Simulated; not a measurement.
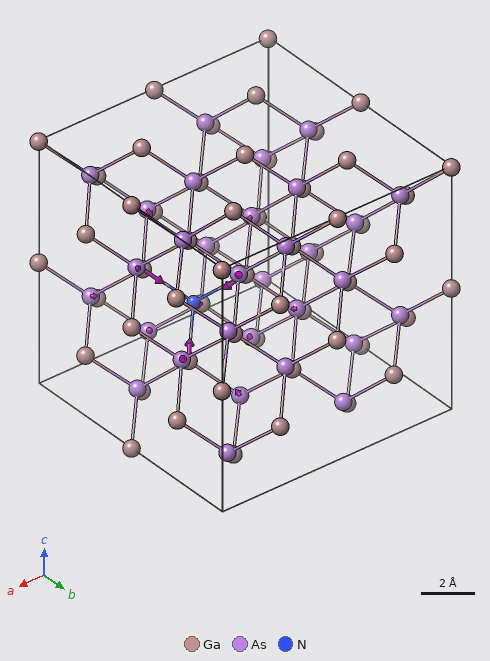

A relaxation of crystalline Ga32As31N (a generated structure, set up in P1). The starting structure is drawn; purple arrows show the displacements, magnified 3 times.

A ball-and-stick model of the cell of the calculation (origin shifted), seen from a free direction.

All numbers below come from DFT, PBEsol, PAW, plane waves. (plane-wave cutoff 420 eV; k-point mesh 1 × 1 × 1; mesh shifted by (0.5, 0.5, 0.5); no spin polarisation; cell relaxed at fixed shape; force threshold 0.03 eV/Å; at most 80 steps)

**What did the optimiser do to the structure, and how much energy did it gain?**

After 5 geometry steps the energy has fallen by 37.8 meV per atom. Largest force component: 1.9 eV/Å at the start, 0.003 eV/Å at the end. Pressure: 0.81 GPa at the start and 0.00 GPa at the end. The largest move relative to the cell is that of a Ga atom, 0.39 Å along [1 −1 −1]. By element the largest moves are Ga 0.39 Å, As 0.13 Å, N 0.03 Å. The volume changes by +0.3 %, with a = b = c 11.250 → 11.261 Å (+0.1 %). Near-neighbour distances that change, for instance: Ga–N 2.450 → 2.067 Å, Ga–N 2.426 → 2.067 Å, Ga–N 2.395 → 2.067 Å, As–Ga 2.364 → 2.495 Å. Among the angles between lasting bonds that change: Ga–As–Ga 107.4° → 117.1°, As–Ga–As 110.5° → 101.9°, Ga–As–Ga 109.2° → 117.1°. The space group (tolerance 0.01 Å) goes from P1 (No. 1) to P-43m (No. 215).

Cost: the run behind this (64 atoms in its input) needed 16 s (wall time) on one NVIDIA GB300 GPU, with 8 threads of Arm Neoverse V2. The host was shared with other jobs. The program was a development build.
